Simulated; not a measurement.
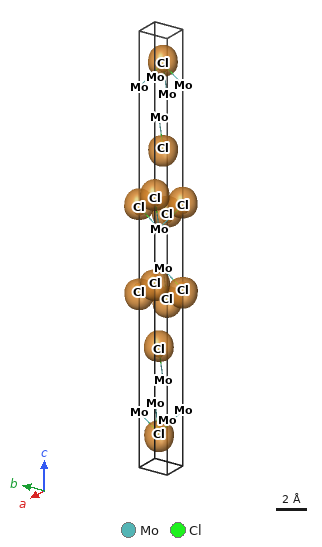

MoCl. Isosurface of the electron localisation function at 0.75 (orange), seen at an oblique angle. Only the valence region is drawn (cores and ρ < 0.01 e/Å³ removed). Sticks mark near contacts.

Space group R-3m; a generated structure, not necessarily the stable one; computed without spin polarisation.

Computed with an electronic-structure code, DFT PBE, scalar-relativistic, plane waves, PAW.

Core electrons are frozen (PAW), and the valence fields are smoothed inside the atomic spheres.

> Where are the electrons localised?

At this value the surface marks out six regions wrapped around Cl (the valence shell of each), counted in one cell of 12 atoms. Any copies at cell faces, edges or corners count once.

Values along some short contacts:
Mo–Cl (2.46 Å): the ELF peaks at about 0.85 in the valence shell of Cl, 0.7 Å from its nucleus, and is about 0.25 at the midpoint.

The PBE single point behind this (4 atoms in its input) took 94 s of wall time on one thread of Arm Neoverse V2, with a peak memory of 0.75 GiB. The host was shared with other jobs. The program was a development build.
